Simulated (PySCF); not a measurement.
```xyz
15
charge 0, multiplicity 1
C    -2.2798    0.2398   -0.1587
C    -0.8246   -0.1436    0.0789
C     0.0894    0.5467   -0.9197
O    -0.3122    1.3036   -1.7788
N     1.4145    0.2811   -0.8176
C     2.1224   -0.5632    0.1093
H    -2.9245   -0.2473    0.5693
H    -2.5865   -0.0545   -1.1588
H    -2.4007    1.3167   -0.0771
H    -0.7030   -1.2249   -0.0210
H    -0.5232    0.1463    1.0886
H     1.9845    0.7648   -1.4987
H     2.6803   -1.3333   -0.4299
H     2.8297    0.0263    0.6991
H     1.4293   -1.0506    0.7876
```

Geometry: an end point of a reaction path computed with GFN2-xTB.

What structure does this define?

Formula C₄H₉NO. As SMILES it reads `CCC(=O)NC`. It has no ring. Among its groups: amide. Coordination: 3 C tetrahedral; 1 C trigonal planar; 1 N trigonal planar.

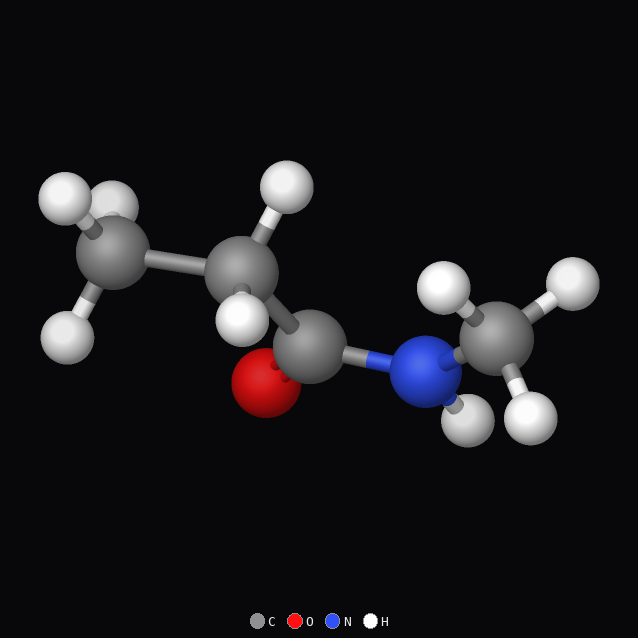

Run time: the PBE0/pcSseg-1 NMR shielding run behind this (15 atoms in its input) took 14 s (wall time) on one thread of Intel Xeon Platinum 8488C, with a peak memory of 0.73 GiB. The host was shared, so the time is rough.
